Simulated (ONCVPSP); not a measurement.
**Mo: generating and testing an ONCV potential**

Do these settings give a usable potential? It is generated, then checked for transferability, scattering, ghosts and hardness.

Program: ONCVPSP 4.0.1.1 (patched build). Reference atom: PBE, scalar-relativistic, spherical and spin-unpolarised. All values are calculated.

## 1. Settings

Typed settings, in words:

| Property | Result |
| --- | --- |
| element | molybdenum (Mo, Z = 42) |
| type | optimised norm-conserving Vanderbilt (ONCV) |
| frozen core | [Ar] 3d10 |
| valence charge | 14 |
| reference configuration | 4s2 4p6 4d5 5s1 |
| partial waves | 4s+5s: rc 2.10 bohr, ncon 3, nbas 6, qcut 6.4 1/bohr, 2 projectors; 4p: rc 1.30 bohr, ncon 4, nbas 7, qcut 5.6 1/bohr, 3 projectors, debl 0.5 Ha; 4d: rc 1.55 bohr, ncon 3, nbas 6, qcut 5.8 1/bohr, 3 projectors, debl 2.8 Ha |
| local potential | polynomial inside 1.05 bohr (lpopt 5, dvloc0 3 Ha) |
| core correction | Teter function, fcfact 4.5, rcfact 1.5 |

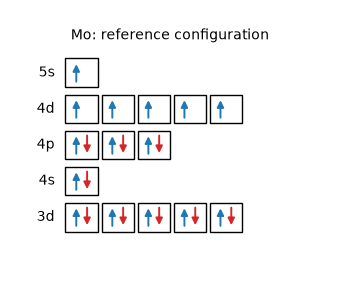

The outer shells as boxes. The arrows follow Hund's rule for the drawing; the calculation itself is spin-unpolarised.

An earlier all-electron run gives the scale for the radii.

All-electron outer shells of the reference configuration (PBE, scalar-relativistic, ld1.x):

```json
{"shell": "3d", "level (eV)": "-220.98", "outermost node (bohr)": "–", "outermost maximum (bohr)": "0.32"}
{"shell": "4s", "level (eV)": "-64.35", "outermost node (bohr)": "0.51", "outermost maximum (bohr)": "0.99"}
{"shell": "4p", "level (eV)": "-38.49", "outermost node (bohr)": "0.52", "outermost maximum (bohr)": "1.08"}
{"shell": "5s", "level (eV)": "-4.09", "outermost node (bohr)": "1.34", "outermost maximum (bohr)": "2.93"}
{"shell": "4d", "level (eV)": "-3.75", "outermost node (bohr)": "0.53", "outermost maximum (bohr)": "1.38"}
{"shell": "5p", "level (eV)": "-1.04", "outermost node (bohr)": "1.54", "outermost maximum (bohr)": "4.11"}
```

## 2. Generating the potential

Input file Mo.dat:

```
# ATOM AND REFERENCE CONFIGURATION
# atsym  z   nc   nv     iexc    psfile
  Mo 42.00    6    4        4      upf
#
#   n    l    f
    1    0    2.00
    2    0    2.00
    2    1    6.00
    3    0    2.00
    3    1    6.00
    3    2   10.00
    4    0    2.00
    4    1    6.00
    4    2    5.00
    5    0    1.00
#
# PSEUDOPOTENTIAL AND OPTIMIZATION
# lmax
    2
#
#   l,   rc,      ep,       ncon, nbas, qcut
    0    2.10    0.00    3    6    6.40
    1    1.30    0.00    4    7    5.60
    2    1.55    0.00    3    6    5.80
#
# LOCAL POTENTIAL
# lloc, lpopt,  rc(5),   dvloc0
    4    5    1.05    3.00
#
# VANDERBILT-KLEINMAN-BYLANDER PROJECTORs
# l, nproj, debl
    0    2    1.50
    1    3    0.50
    2    3    2.80
#
# MODEL CORE CHARGE
# icmod, fcfact, rcfact
    3    4.50    1.50
#
# LOG DERIVATIVE ANALYSIS
# epsh1, epsh2, depsh
   -4.00    5.00    0.02
#
# OUTPUT GRID
# rlmax, drl
    6.00    0.01
#
# TEST CONFIGURATIONS
# ncnf
    4
# nvcnf
#   n    l    f
    4
    4    0    2.00
    4    1    6.00
    4    2    5.00
    5    0    0.00
#
    4
    4    0    2.00
    4    1    6.00
    4    2    4.00
    5    0    0.00
#
    4
    4    0    2.00
    4    1    6.00
    4    2    3.00
    5    0    0.00
#
    5
    4    0    2.00
    4    1    6.00
    4    2    4.00
    5    0    1.00
    5    1    1.00
#
```

The run is started by

```sh
$ oncvpsp.x < Mo.dat > Mo.out
```

The output, Mo.out (without the consistency checks and plot data):

```text
ONCVPSP  (Optimized Norm-Conservinng Vanderbilt PSeudopotential)
scalar-relativistic version 4.0.1.1, modified

#   n    l    f        energy (Ha)
    1    0    2.00    -7.2847040E+02
    2    0    2.00    -1.0288456E+02
    2    1    6.00    -9.1975058E+01
    3    0    2.00    -1.7512271E+01
    3    1    6.00    -1.3936975E+01
    3    2   10.00    -8.1208295E+00
    4    0    2.00    -2.3647141E+00
    4    1    6.00    -1.4143201E+00
    4    2    5.00    -1.3792070E-01
    5    0    1.00    -1.5018184E-01

Reference configufation results
  iterations    29
  all-electron total energy (Ha)   -4.04861934D+03

Begin loop to  construct optimized pseudo wave functions
and semi-local pseudopoentials for all angular momenta

Calculating optimized projector #   1

 for l=   0

    Fraction of norm inside rc  0.983683
    Optimizing pswf for qcut=   6.40 a_B^-1,  ecut=  20.49 Ha
    Residual kinetic energy error=  4.45D-07 Ha

    Energy error per electron        Cutoff
         Ha          eV             Ha
         0.01000     0.27211        4.50
         0.00100     0.02721       11.56
         0.00010     0.00272       15.02
         0.00001     0.00027       17.41

Calculating optimized projector #   2

 for l=   0

    Fraction of norm inside rc  0.099393
    Optimizing pswf for qcut=   6.40 a_B^-1,  ecut=  20.49 Ha
    Residual kinetic energy error=  2.80D-07 Ha

    Energy error per electron        Cutoff
         Ha          eV             Ha
         0.01000     0.27211        3.60
         0.00100     0.02721       10.15
         0.00010     0.00272       14.30
         0.00001     0.00027       17.02

WARNING wellstate: negative energy specified for n= 5 l=  1
WARNING scattering state with energy  0.25000000
WARNING will be used for the first projector

   Wellstate for l =  1  n =  5
     eigenvalue =   0.2500
     asymptotic potential =   0.7500
     half-point radius =  3.9790

   Wellstate for l =  1  n =  6
     eigenvalue =   0.7500
     asymptotic potential =   1.2500
     half-point radius =  5.5055

Calculating optimized projector #   1

 for l=   1

    Fraction of norm inside rc  0.607536
    Optimizing pswf for qcut=   5.61 a_B^-1,  ecut=  15.76 Ha
    Residual kinetic energy error=  8.43D-03 Ha

    Energy error per electron        Cutoff
         Ha          eV             Ha
         0.01000     0.27211       13.03
         0.00100     0.02721       70.04
         0.00010     0.00272       87.22
         0.00001     0.00027      117.50

Calculating optimized projector #   2

 for l=   1

    Fraction of norm inside rc  0.069626
    Optimizing pswf for qcut=   5.61 a_B^-1,  ecut=  15.76 Ha
    Residual kinetic energy error=  1.91D-03 Ha

    Energy error per electron        Cutoff
         Ha          eV             Ha
         0.01000     0.27211        7.83
         0.00100     0.02721       19.57
         0.00010     0.00272       60.50
         0.00001     0.00027      113.22

Calculating optimized projector #   3

 for l=   1

    Fraction of norm inside rc  0.042064
    Optimizing pswf for qcut=   5.61 a_B^-1,  ecut=  15.76 Ha
    Residual kinetic energy error=  1.49D-03 Ha

    Energy error per electron        Cutoff
         Ha          eV             Ha
         0.01000     0.27211        7.62
         0.00100     0.02721       18.39
         0.00010     0.00272       43.47
         0.00001     0.00027      106.10

   Wellstate for l =  2  n =  6
     eigenvalue =   2.6621
     asymptotic potential =   3.1621
     half-point radius =  3.4156

   Wellstate for l =  2  n =  7
     eigenvalue =   5.4621
     asymptotic potential =   5.9621
     half-point radius =  3.1778

Calculating optimized projector #   1

 for l=   2

    Fraction of norm inside rc  0.389157
    Optimizing pswf for qcut=   5.80 a_B^-1,  ecut=  16.82 Ha
    Residual kinetic energy error=  1.55D-03 Ha

    Energy error per electron        Cutoff
         Ha          eV             Ha
         0.01000     0.27211       13.32
         0.00100     0.02721       17.86
         0.00010     0.00272       51.22
         0.00001     0.00027       83.41

Calculating optimized projector #   2

 for l=   2

    Fraction of norm inside rc  0.097631
    Optimizing pswf for qcut=   5.80 a_B^-1,  ecut=  16.82 Ha
    Residual kinetic energy error=  6.18D-03 Ha

    Energy error per electron        Cutoff
         Ha          eV             Ha
         0.01000     0.27211       15.70
         0.00100     0.02721       20.64
         0.00010     0.00272       40.20
         0.00001     0.00027       66.37

Calculating optimized projector #   3

 for l=   2

    Fraction of norm inside rc  0.086533
    Optimizing pswf for qcut=   5.80 a_B^-1,  ecut=  16.82 Ha
    Residual kinetic energy error=  2.32D-02 Ha

    Energy error per electron        Cutoff
         Ha          eV             Ha
         0.01000     0.27211       18.90
         0.00100     0.02721       24.13
         0.00010     0.00272       43.61
         0.00001     0.00027       95.78

Construct Vanderbilt / Kleinmman-Bylander projectors

B matrix Hermiticity error, ll=   0
   1   2    1.8372E-04

  Orthonormal projector coefficients  8.6849E+00  1.3201E+00

B matrix Hermiticity error, ll=   1
   1   2    1.7862E-04
   1   3   -1.9089E-04
   2   3    1.8456E-05

  Orthonormal projector coefficients -1.3182E+02  8.9430E+00  2.6019E+00

B matrix Hermiticity error, ll=   2
   1   2   -2.3131E-04
   1   3    3.5477E-04
   2   3    1.7914E-04

  Orthonormal projector coefficients -3.1658E+01  1.1669E+01  2.2368E+00

Model core correction analysis
  based on d2Exc/dn_idn_j

d2excae - all-electron derivatives

   -3.422041D-02   -3.019414D-02   -1.491491D-02   -1.785671D-03
   -3.019437D-02   -2.833954D-02   -1.654481D-02   -2.282650D-03
   -1.491511D-02   -1.654491D-02   -1.787480D-02   -1.123447D-02
   -1.785472D-03   -2.282057D-03   -1.123160D-02   -2.759604D-02

d2excps - pseudofunction derivatives with no core correction

   -4.682120D-02   -3.244154D-02   -1.487512D-02   -2.970042D-03
   -3.244213D-02   -3.081740D-02   -1.752506D-02   -2.468210D-03
   -1.487511D-02   -1.752520D-02   -1.831297D-02   -1.124805D-02
   -2.971245D-03   -2.467641D-03   -1.124518D-02   -2.768990D-02

rms 2nd derivative error    3.354350E-03

rmatch, rhocmatch    0.7575   11.1509

Teter function model core charge with specified parameters

d2excps - pseudofunction derivatives with core correction

   -2.824880D-02   -2.475786D-02   -1.289098D-02   -1.608316D-03
   -2.475771D-02   -2.615808D-02   -1.625262D-02   -1.965537D-03
   -1.289095D-02   -1.625269D-02   -1.799297D-02   -1.111875D-02
   -1.608088D-03   -1.964930D-03   -1.111588D-02   -2.758554D-02

rms 2nd derivative error    2.600463E-03

Pseudoatom total energy  -68.690618

Diagnostic tests using Vanderbilt-Kleinman-Bylander pseudopotentials
  1 or more projectors used as specified by nproj input data

   l    rcore       rmatch      e in        delta e   norm test  slope test

   0   2.1068895   2.1708593  -2.3647141   0.0000006   1.0001456   1.0001283
   0   2.1068895   2.1708593  -0.1501818   0.0000028   1.0000289   1.0000030

   1   1.3055795   1.3452197  -1.4143201  -0.0000183   1.0001256   1.0001580
   1   1.3055795   1.3452197   0.2500000   0.0000005   1.0003146   1.0003146
   1   1.3055795   1.3452197   0.7500000   0.0000015   1.0003543   1.0003543

   2   1.5529045   1.6000541  -0.1379207  -0.0000563   0.9999866   0.9993874
   2   1.5529045   1.6000541   2.6620793   0.0000405   1.0002877   1.0002877
   2   1.5529045   1.6000541   5.4620793  -0.0003141   1.0007981   1.0007981

 Testing for bound ghosts
   n   l    E NL Schr. Eq   E Basis Diag.   E Cutoff

   1   0       -2.364713       -2.364613     29.21
   2   0       -0.150179       -0.127460     29.21

       1                      -52.146584    177.26  WARNING - GHOST(-)
   2   1       -1.414338       -1.413480    177.26

   3   2       -0.137977       -0.121324    106.66

 Testing for highly-localized positive-energy ghosts
       l    <radius>/rc     E Basis Diag.   E Cutoff

       0        0.836899        3.544857     29.21  WARNING - GHOST(+)

       2        0.426915       42.661909    106.66  WARNING - GHOST(+)

Test configuration 0

   n   l     f        eae           eps        diff
   1   0  2.0000 -728.47039780
   2   0  2.0000 -102.88456092
   2   1  6.0000  -91.97505839
   3   0  2.0000  -17.51227143
   3   1  6.0000  -13.93697492
   3   2 10.0000   -8.12082945
   4   0  2.0000   -2.36471407   -2.36471343    6.47D-07
   4   1  6.0000   -1.41432009   -1.41433837   -1.83D-05
   4   2  5.0000   -0.13792070   -0.13797699   -5.63D-05
   5   0  1.0000   -0.15018184   -0.15017908    2.76D-06

    Total energies and differences
      AE_ref= -4.04861934D+03  AE_tst= -4.04861934D+03  dif=  0.00D+00
      PS_ref= -6.86906178D+01  PS_tst= -6.86906178D+01  dif=  9.95D-14
      PSP excitation error= -9.95D-14

Test configuration 1

   n   l     f        eae           eps        diff
   1   0  2.0000 -728.71926635
   2   0  2.0000 -103.12951684
   2   1  6.0000  -92.22026278
   3   0  2.0000  -17.75824307
   3   1  6.0000  -14.18292710
   3   2 10.0000   -8.36647840
   4   0  2.0000   -2.61340332   -2.61494125   -1.54D-03
   4   1  6.0000   -1.66434364   -1.66486426   -5.21D-04
   4   2  5.0000   -0.38270971   -0.38274676   -3.70D-05

    Total energies and differences
      AE_ref= -4.04861934D+03  AE_tst= -4.04836612D+03  dif=  2.53D-01
      PS_ref= -6.86906178D+01  PS_tst= -6.84372880D+01  dif=  2.53D-01
      PSP excitation error= -1.13D-04

Test configuration 2

   n   l     f        eae           eps        diff
   1   0  2.0000 -729.15509199
   2   0  2.0000 -103.56975447
   2   1  6.0000  -92.66017218
   3   0  2.0000  -18.19629598
   3   1  6.0000  -14.62097519
   3   2 10.0000   -8.80496008
   4   0  2.0000   -3.04115194   -3.04220747   -1.06D-03
   4   1  6.0000   -2.08554804   -2.08578698   -2.39D-04
   4   2  4.0000   -0.76537044   -0.76542694   -5.65D-05

    Total energies and differences
      AE_ref= -4.04861934D+03  AE_tst= -4.04779792D+03  dif=  8.21D-01
      PS_ref= -6.86906178D+01  PS_tst= -6.78690331D+01  dif=  8.22D-01
      PSP excitation error= -1.66D-04

Test configuration 3

   n   l     f        eae           eps        diff
   1   0  2.0000 -729.67518224
   2   0  2.0000 -104.09668637
   2   1  6.0000  -93.18668284
   3   0  2.0000  -18.71737570
   3   1  6.0000  -15.14202315
   3   2 10.0000   -9.32684735
   4   0  2.0000   -3.53901479   -3.53974316   -7.28D-04
   4   1  6.0000   -2.57322110   -2.57277708    4.44D-04
   4   2  3.0000   -1.20928239   -1.20905582    2.27D-04

    Total energies and differences
      AE_ref= -4.04861934D+03  AE_tst= -4.04681509D+03  dif=  1.80D+00
      PS_ref= -6.86906178D+01  PS_tst= -6.68862219D+01  dif=  1.80D+00
      PSP excitation error= -1.50D-04

Test configuration 4

   n   l     f        eae           eps        diff
   1   0  2.0000 -728.62452253
   2   0  2.0000 -103.04495759
   2   1  6.0000  -92.13494435
   3   0  2.0000  -17.67126447
   3   1  6.0000  -14.09597549
   3   2 10.0000   -8.28031590
   4   0  2.0000   -2.51670790   -2.51557915    1.13D-03
   4   1  6.0000   -1.56100394   -1.56063766    3.66D-04
   4   2  4.0000   -0.25429278   -0.25443742   -1.45D-04
   5   0  1.0000   -0.21053717   -0.21046724    6.99D-05
   5   1  1.0000   -0.07684985   -0.07685735   -7.49D-06

    Total energies and differences
      AE_ref= -4.04861934D+03  AE_tst= -4.04848191D+03  dif=  1.37D-01
      PS_ref= -6.86906178D+01  PS_tst= -6.85531428D+01  dif=  1.37D-01
      PSP excitation error= -4.20D-05
```

Run time: 7.1 s. Hardware: 1 thread of Neoverse-N1, shared host.

The projector energies used in the p channel were -1.414, 0.250, 0.750 Ha; the program set a typed value aside.

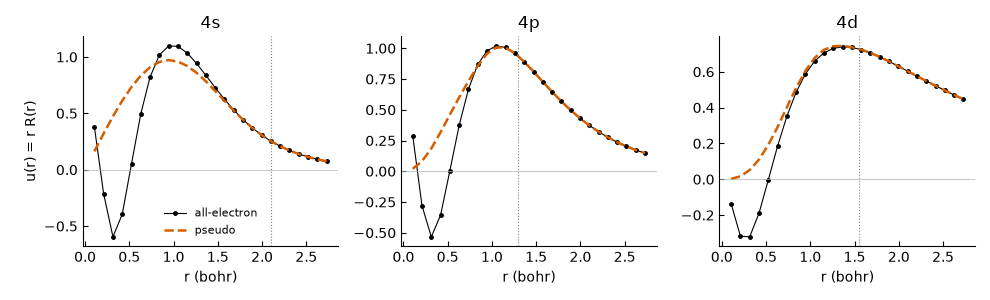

Bound waves of the atom and their pseudo partners (4s, 4p, 4d), with the matching radii dotted. The curves join 26 sampled radii, too few to resolve the innermost nodes.

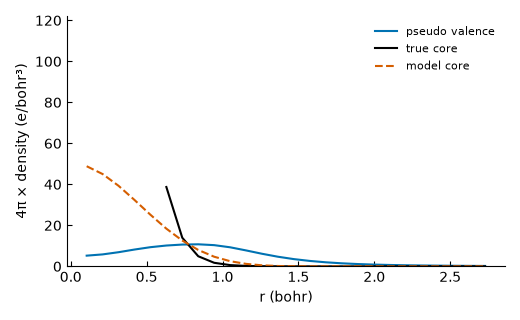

Valence density, true core and model core. The true core is left out near the nucleus, where the program caps it.

## 3. The configuration tests of the same run

The tests as a table, with energies relative to 4s2 4p6 4d5 5s1.

```tsv
valence configuration	charge	ΔE all-electron (eV)	error AE − PS (meV)
4s2 4p6 4d5 5s0	+1	6.890	-3.1
4s2 4p6 4d4 5s0	+2	22.352	-4.5
4s2 4p6 4d3 5s0	+3	49.096	-4.1
4s2 4p6 4d4 5s1 5p1	0	3.740	-1.1
```

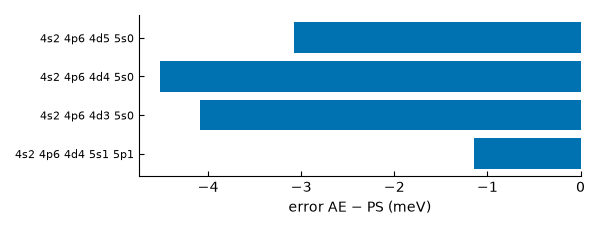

Error of the potential in each test configuration.

## 4. Logarithmic derivatives

Taken from the files of the generation run. The phase is arctan(r·R′/R) of the radial function R, unwrapped, with energies in Ha. A pole is an energy at which the radial function vanishes at the test radius. The pseudo phase is shifted by a multiple of π to meet the all-electron one at the reference energy. Levels narrower than the energy grid can be missing from the poles. The last column is the largest difference on the grid between −0.5 and +0.5 Ha.

```tsv
channel	radius (bohr)	reference (Ha)	poles AE	poles PS	window around the reference with phases within 0.05 rad (Ha)	largest difference near zero (rad)
s	2.13	-0.15	-2.25, 3.09	-2.25, 2.79, 4.38	below 3.1	0.001
p	1.32	-1.41	1.53	1.53	the whole range	0.000
d	1.57	-0.14	1.92	1.92	the whole range	0.000
```

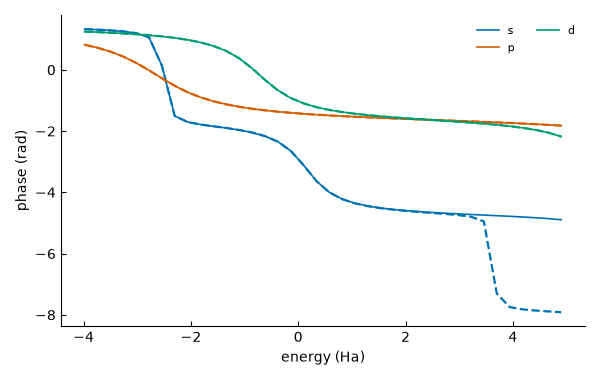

Phases by channel: all-electron solid, pseudo dashed.

## 5. Plane-wave cutoff and ghosts

From the same output: the cutoffs (Ha) at which the residual kinetic energy of the hardest occupied pseudo-wave falls to 1 and 0.1 mHa per electron are 70 Ha and 87 Ha.

The program's own ghost test: GHOST(-) flagged for p at -1419.0 eV; GHOST(+) flagged for s at 96.5 eV, d at 1160.9 eV.

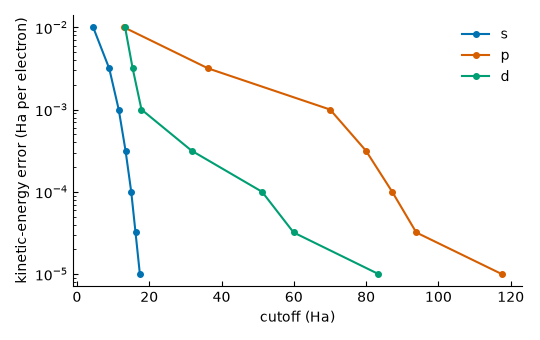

Convergence profile of the first projector's wave in each channel.

## 6. Outcome

| quantity | value |
| --- | --- |
| cutoffs for 1 and 0.1 mHa per electron, occupied waves | 70 Ha and 87 Ha |
| bound ghosts | p at -1418.98 eV |
| GHOST(+) flags | s at 96 eV, d at 1161 eV |
| largest test error (AE − PS) | -4.5 meV, for 4s2 4p6 4d4 5s0 |
| largest phase difference near zero energy, channels read | 0.001 rad |
| rms error of d²Exc/dn², without and with the model core | 3.35 and 2.60 mHa |
| projector energies reset by the program | p: -1.414, 0.250, 0.750 Ha |

What this shows: A bound ghost (p) makes it unfit for use: electrons can fall into a state that the atom doesn't have. By total energies transferability is very good: the largest error is 4.5 meV on 22.4 eV, for 4s2 4p6 4d4 5s0. Atomic tests can pass in spite of a ghost, since they solve only for the levels asked. The potential is very hard: the looser tolerance needs 70 Ha. At the looser tolerance the 4p wave is the slowest; 4d needs 18 Ha. Near zero energy the phases of the channels with partial waves agree within 0.001 rad. The program also flags highly localised states, GHOST(+) (s, d). All of this concerns the isolated atom, not yet a solid.
